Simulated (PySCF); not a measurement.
**C₄H₁₁CuSSi (SMILES [SiH3][Cu]<-[S]1CCCC1): density, localisation and related maps**

Input

```
{"job": {"kind": "uv", "xc": "CAM-B3LYP", "basis": "def2-SVPD", "ip": false, "nstates": 15}, "charge": 0, "multiplicity": 1}
Cu    -1.368601     0.428555    -1.224470
S     -1.348923     0.417992     1.068562
C      0.235729     1.341756     1.287088
C      1.278788     0.307957     1.697970
C      0.920021    -1.000556     1.004966
C     -0.557975    -1.228479     1.272286
H      0.079843     2.124456     2.041961
H      0.484815     1.821642     0.330104
H      2.289878     0.655316     1.435593
H      1.252366     0.166106     2.790802
H      1.087072    -0.914057    -0.082203
H      1.522835    -1.845526     1.372283
H     -1.033506    -1.930301     0.573657
H     -0.744983    -1.570493     2.301442
Si    -1.100506     0.333021    -3.477149
H      0.286705     0.690334    -3.956627
H     -1.997670     1.247127    -4.274133
H     -1.342197    -1.027930    -4.084393
```

Run with:

```sh
OMP_NUM_THREADS=1 python probes_run.py task.json out
```

Geometry: PBE0-D3(BJ)/def2-SVP.

Method: CAM-B3LYP/def2-SVPD, SCF density, gas phase (PySCF 2.14.0).

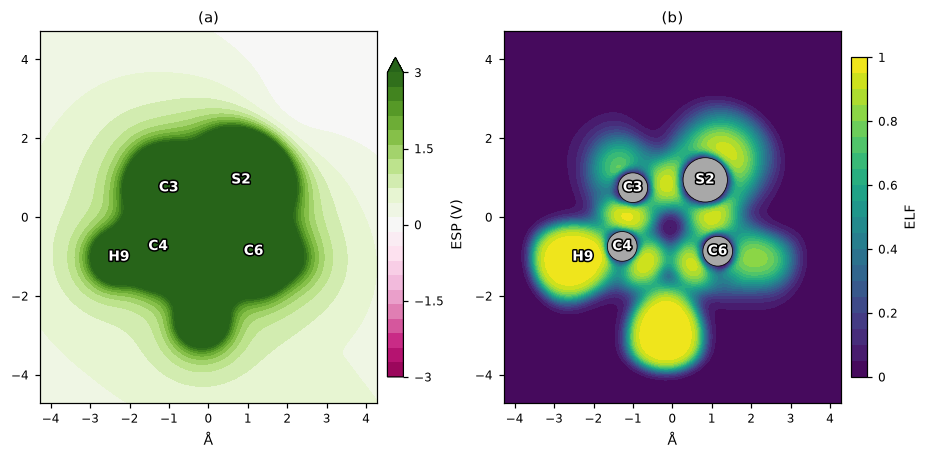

Figure 1. (a) electrostatic potential; (b) electron localisation function on the plane of atoms C3, S2 and C6. Grey discs cover the atomic cores in the ELF map.

### What do the fields say about this system?

The section cuts through S, C and H sites. C–C (1.52 Å): the ELF peaks at about 0.95 between the atoms; localised, covalent bonding. C–S (1.84 Å): the ELF peaks at about 0.95 between the atoms: a shared electron pair. C–H (1.10 Å): the ELF climbs to about 1 towards the hydrogen, as it does in any bond to H; an ordinary covalent bond to hydrogen. The potential has no marked negative region in this plane.

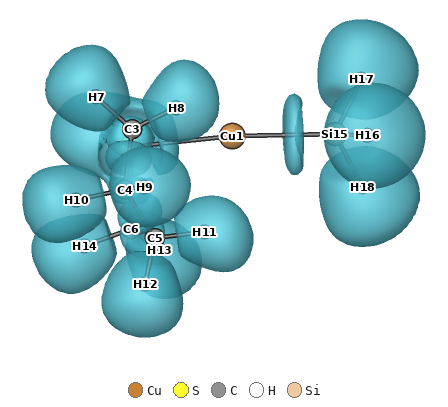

Figure 2. Isosurface of the ELF at 0.75 (cyan), seen at a tilt. Only the valence region is drawn (cores and ρ < 0.01 e/Å³ removed).

### Identify the bonds, lone pairs and shells in this picture.

The ELF exceeds this value in one region between bonded Cu–Si atoms (shared pairs), three regions between bonded C–C atoms (shared pairs), eleven regions around hydrogen nuclei and one region on S in which the atom's valence shell and bonds are merged.

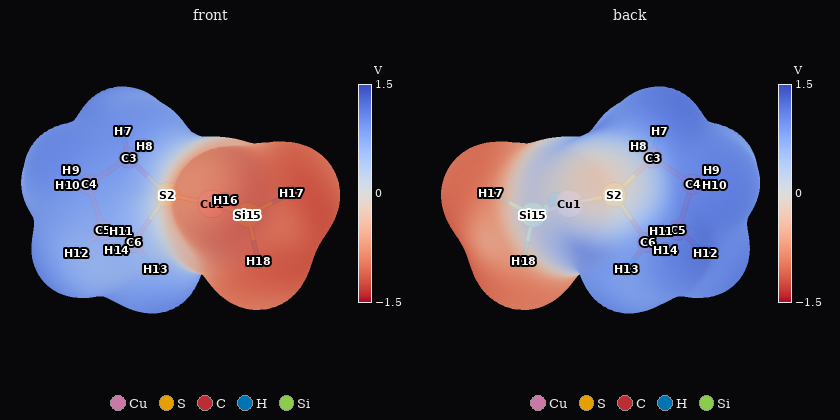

Figure 3. The molecular electrostatic potential painted on the density surface at 0.001 e/bohr³, seen from the front and from behind; red is negative and blue positive.

### Which sites attract a positive test charge, and which a negative one?

A positive charge is drawn to the negative regions and a negative charge to the positive ones. The most negative region (about −1.2 V) lies over H16, H17 and H18, the most positive (about +1.2 V) over H7, H10 and H14.

### What dipole moment does the calculation give?

Its dipole moment is 7.66 D.

Timing: the TDDFT CAM-B3LYP/def2-SVPD run behind this (18 atoms in its input) took 2.2 min of wall time on one thread of Intel Xeon Platinum 8259CL, with a peak memory of 1.6 GiB. The host was shared, so the time is rough.
